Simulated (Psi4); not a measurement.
**CH$_{5}$AlO: single-point calculation**

- system: CH$_{5}$AlO, multiplicity 3
- method: CCSD(T)/pcseg-1, UHF (Psi4 1.11)

The run did not end well. The geometry is that of the parent species in another charge or spin state. The geometry comes from this level: PBE0-D4/def2-TZVP.

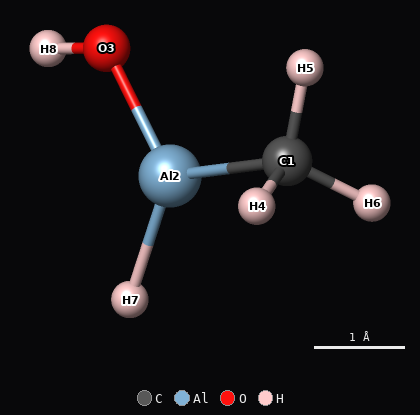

Figure 1. The structure as given in the input (ball-and-stick view, seen at a tilt; atoms are numbered from 1 in the order of the input). Sticks mark near contacts. Bond lengths as drawn: Al–C 1.94 Å, Al–H 1.59 Å, Al–O 1.70 Å, C–H 1.09 Å and H–O 0.96 Å.

Input (input.dat):
```
memory 1600 MB

molecule geom {
  0 3
  C     -0.777900     0.982200    -0.070900
  Al     0.579700    -0.394200    -0.239900
  O      0.544600    -1.676400     0.876800
  H     -0.325100     1.954500     0.149300
  H     -1.491400     0.755400     0.724300
  H     -1.335700     1.105000    -1.004800
  H      1.716800    -0.394500    -1.350200
  H      1.181200    -2.389100     0.859500
  symmetry c1
}

set {
  basis           pcseg-1
  reference       uhf
  puream          true
  scf_type        pk
  num_frozen_docc 7
  maxiter         100
}

energy('ccsd(t)')
print_variables()
```

Run on 1 thread of Intel Xeon (Granite Rapids), 16 GiB of memory available, shared host.

Launch command:
```bash
psi4 input.dat output.dat -n 1
```

What the program printed:
```
Psi4 1.11 release

   => Loading Basis Set <=

    Name: PCSEG-1
    Role: ORBITAL
    Keyword: BASIS

         ---------------------------------------------------------
                                   SCF
                              UHF Reference
                        1 Threads,   1525 MiB Core
         ---------------------------------------------------------

  ==> Geometry <==

    Molecular point group: c1
    Full point group: C1

    Geometry (in Angstrom), charge = 0, multiplicity = 3:

       Center              X                  Y                   Z               Mass
    ------------   -----------------  -----------------  -----------------  -----------------
         C           -1.023853462084     1.392497261047    -0.172105450793    12.000000000000
         AL           0.333746537916     0.016097261047    -0.341105450793    26.981538530000
         O            0.298646537916    -1.266102738953     0.775594549207    15.994914619570
         H           -0.571053462084     2.364797261047     0.048094549207     1.007825032230
         H           -1.737353462084     1.165697261047     0.623094549207     1.007825032230
         H           -1.581653462084     1.515297261047    -1.106005450793     1.007825032230
         H            1.470846537916     0.015797261047    -1.451405450793     1.007825032230
         H            0.935246537916    -1.978802738953     0.758294549207     1.007825032230

  Running in c1 symmetry.

  Rotational constants: A =      0.82935  B =      0.19418  C =      0.16203 [cm^-1]
  Rotational constants: A =  24863.42602  B =   5821.29661  C =   4857.40620 [MHz]
  Nuclear repulsion =   98.976519589456259

  Charge       = 0
  Multiplicity = 3
  Electrons    = 32
  Nalpha       = 17
  Nbeta        = 15

  ==> Algorithm <==

  SCF Algorithm Type is PK.
  DIIS enabled.
  MOM disabled.
  Fractional occupation disabled.
  Guess Type is SAD.
  Energy threshold   = 1.00e-08
  Density threshold  = 1.00e-08
  Integral threshold = 1.00e-12

  ==> Primary Basis <==

  Basis Set: PCSEG-1
    Blend: PCSEG-1
    Number of shells: 35
    Number of basis functions: 71
    Number of Cartesian functions: 74
    Spherical Harmonics?: true
    Max angular momentum: 2

  ==> Integral Setup <==

  Using in-core PK algorithm.
   Calculation information:
      Number of atoms:                   8
      Number of AO shells:              35
      Number of primitives:             73
      Number of atomic orbitals:        74
      Number of basis functions:        71

      Integral cutoff                 1.00e-12
      Number of threads:                 1

  Performing in-core PK
  Using 6535692 doubles for integral storage.
  We computed 185070 shell quartets total.
  Whereas there are 198765 unique shell quartets.

  ==> DiskJK: Disk-Based J/K Matrices <==

    J tasked:                  Yes
    K tasked:                  Yes
    wK tasked:                  No
    Memory [MiB]:             1144
    Schwarz Cutoff:          1E-12

  Minimum eigenvalue in the overlap matrix is 2.0848630331E-02.
  Reciprocal condition number of the overlap matrix is 3.9265510755E-03.
    Using symmetric orthogonalization.

  ==> Pre-Iterations <==

  SCF Guess: Superposition of Atomic Densities via on-the-fly atomic UHF (no occupation information).

   -------------------------
    Irrep   Nso     Nmo
   -------------------------
     A         71      71
   -------------------------
    Total      71      71
   -------------------------

  ==> Iterations <==

                        Total Energy        Delta E     RMS |[F,P]|

   @UHF iter SAD:  -356.41547590382032   -3.56415e+02   0.00000e+00
   @UHF iter   1:  -357.12720620461266   -7.11730e-01   8.78538e-03 ADIIS/DIIS
   @UHF iter   2:  -357.24725165742450   -1.20045e-01   6.06014e-03 ADIIS/DIIS
   @UHF iter   3:  -357.32333496305836   -7.60833e-02   8.15479e-04 ADIIS/DIIS
   @UHF iter   4:  -357.32660003886593   -3.26508e-03   3.33798e-04 ADIIS/DIIS
   @UHF iter   5:  -357.32746636492902   -8.66326e-04   1.65287e-04 ADIIS/DIIS
   @UHF iter   6:  -357.32788546532225   -4.19100e-04   9.85920e-05 DIIS
   @UHF iter   7:  -357.32812895237504   -2.43487e-04   8.70303e-05 DIIS
   @UHF iter   8:  -357.32835866257852   -2.29710e-04   8.74338e-05 DIIS
   @UHF iter   9:  -357.32838892966612   -3.02671e-05   8.78316e-05 DIIS
[... 81 lines of further cycles ...]
   @UHF iter  91:  -357.32751942665317    5.59577e-05   9.34728e-05 DIIS
   @UHF iter  92:  -357.32747974694564    3.96797e-05   9.37293e-05 DIIS
   @UHF iter  93:  -357.32758297438409   -1.03227e-04   9.55799e-05 DIIS
   @UHF iter  94:  -357.32741813387412    1.64841e-04   9.90698e-05 DIIS
   @UHF iter  95:  -357.32737656131746    4.15726e-05   9.89248e-05 DIIS
   @UHF iter  96:  -357.32741662618128   -4.00649e-05   1.04925e-04 ADIIS/DIIS
   @UHF iter  97:  -357.32766106820173   -2.44442e-04   1.02956e-04 ADIIS/DIIS
   @UHF iter  98:  -357.32814020178449   -4.79134e-04   8.87570e-05 DIIS
   @UHF iter  99:  -357.32772350149372    4.16700e-04   7.04886e-05 DIIS
   @UHF iter 100:  -357.32556797111249    2.15553e-03   2.02463e-04 ADIIS/DIIS

PsiException: Could not converge SCF iterations in 100 iterations.

  Failed to converge.

psi4.driver.p4util.exceptions.SCFConvergenceError: Could not converge SCF iterations in 100 iterations.

Printing out the relevant lines from the Psithon --> Python processed input file:
    core.set_global_option("REFERENCE", "uhf")
    core.set_global_option("PUREAM", "true")
    core.set_global_option("SCF_TYPE", "pk")
    core.set_global_option("NUM_FROZEN_DOCC", 7)
    core.set_global_option("MAXITER", 100)
--> energy('ccsd(t)')
    print_variables()

!-------------------------------------------------------!
!                                                       !
!  Could not converge SCF iterations in 100 iterations. !
!                                                       !
!-------------------------------------------------------!

    Psi4 run time: 0:00:01.95
```

Outcome:

```csv
quantity,value
outcome,not converged
wall time,2.6 s
peak memory,0.24 GiB
```

Diagnosis:

The run did not converge: “Could not converge SCF iterations in 100 iterations.” Its last values are not results.
